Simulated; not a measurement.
# PrB: the cost of one run

Method: DFT PBE, scalar-relativistic, plane waves, PAW; 4f electrons in the core of a trivalent norm-conserving potential.

### 1 The starting structure

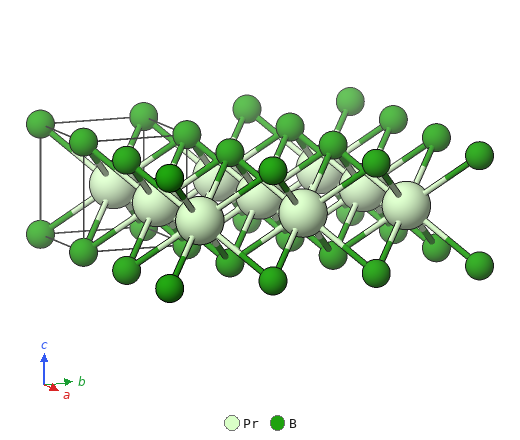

Start, viewed slightly off an axis; praseodymium light green, boron green. 3×3×1 cells are drawn. Atoms on the faces are drawn again on the opposite ones.

Coordinates:

```
CELL_PARAMETERS angstrom
3.38607 0.00000 0.00000
0.00000 3.38607 0.00000
0.00000 0.00000 3.38607
ATOMIC_POSITIONS crystal
Pr 0.50000 0.50000 0.50000
B 0.00000 0.00000 0.00000
```

The cell is invented: species swapped into a database cell of YIr (Pm-3m, No. 221), with Pr on the Y sites and B on the Ir sites. Its size is a rough estimate.

### 2 The guess as it stands, on a coarse mesh

The input, input.yaml:

```yaml
crystal:
  lattice:
    - [3.38606505, 0.0, 0.0]
    - [0.0, 3.38606505, 0.0]
    - [0.0, 0.0, 3.38606505]
  atoms:
    - { symbol: Pr, position: [0.5, 0.5, 0.5] }
    - { symbol: B, position: [0.0, 0.0, 0.0] }
basis:
  ecutwfc: 660
kpoints:
  mp_grid: { grid: [6, 6, 6] }
hamiltonian:
  xc: pbe
  pseudopotentials:
    kind: paw
    paw: { Pr: "pseudopotentials/pbe/nc/lanthanide_3plus/Pr.nc.paw" }
scf:
  occupations: { method: gaussian, width: 0.1 }
  lower_state_search: "off"
output:
  forces: true
  stress: true
  eigenvalues: true
```

Launch:

```console
dft run input.yaml --threads 1 --pin off --max-ram 2560MiB --backend cpu --events-out ev --progress --plain --runs-dir out
```

Q: Estimate wall time and peak memory on 1 thread of Intel Xeon at 2.50GHz (Skylake/Cascade Lake), shared host.

About 2.3 s, with a peak of 0.29 GiB.
